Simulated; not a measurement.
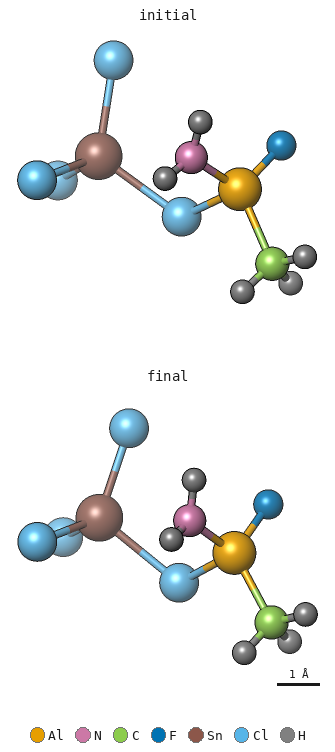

The structure of CH5AlCl4FNSn before (top) and after (bottom) a constrained relaxation, at one scale.

The picture is a ball-and-stick view, seen from a free direction.

The reaction that was planned forms Al1–Cl6, N2–Sn5 and breaks Al1–N2, Sn5–Cl6 (atoms numbered from 1 in input order).

The calculation used RKS PBE0-D4/def2-SVP. (held fixed: the distance between atoms 1 (Al) and 6 (Cl), the distance between atoms 2 (N) and 5 (Sn), the distance between atoms 1 (Al) and 2 (N), the distance between atoms 5 (Sn) and 6 (Cl), counting from 1; force threshold 0.04 eV/Å; at most 150 steps)

Describe what moved and what it gained.

After 7 geometry steps the energy has fallen by 0.204 eV. The largest force component left free by the constraints goes from 1.4 to 0.037 eV/Å. The largest move after the best rigid fit is that of a Cl atom, 0.43 Å. By element the largest moves are Cl 0.43 Å, F 0.34 Å, H 0.32 Å, Al 0.15 Å, N 0.10 Å, C 0.07 Å. Among the contacts that change: Al–C 2.025 → 1.960 Å, Cl–Sn 2.366 → 2.301 Å, Al–F 1.656 → 1.686 Å, C–H 1.090 → 1.104 Å. Among the angles between lasting bonds that change: N–Al–Cl 98.2° → 104.8°, Cl–Sn–Cl 117.2° → 110.8°, F–Al–Cl 105.2° → 99.0°. The run took about 50 s of wall time on a shared GPU.

Hardware used: one NVIDIA H100 GPU, with 4 threads of AMD EPYC 7R13. The host and GPU were shared, and the program was a development build.
